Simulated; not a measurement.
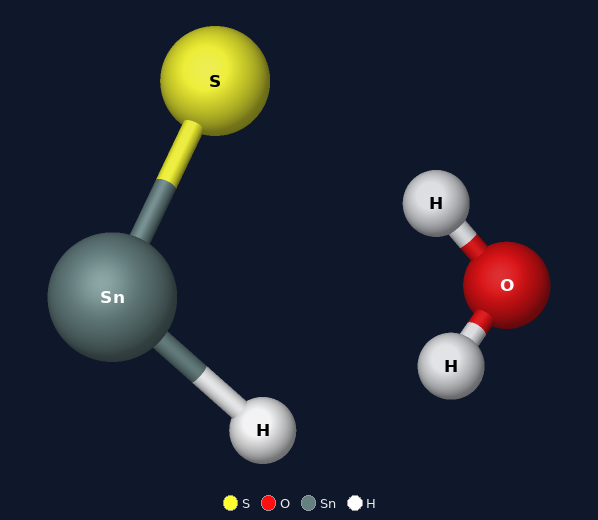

Charge −1, singlet. The computed structure is the end point of a PBE0-D4/def2-TZVPD optimisation. No frequency run is at hand to confirm it as a minimum. Level of theory: RKS PBE0-D4/def2-TZVPPD, core potentials on Sn.

> What is the HOMO energy (Kohn–Sham orbital)?

−1.29 eV.

Run time: the PBE0-D4/def2-TZVPPD run behind this (6 atoms in its input) took 3.8 s (wall time) on 2 threads of Arm Neoverse V1. The host was shared, and the program was a development build.
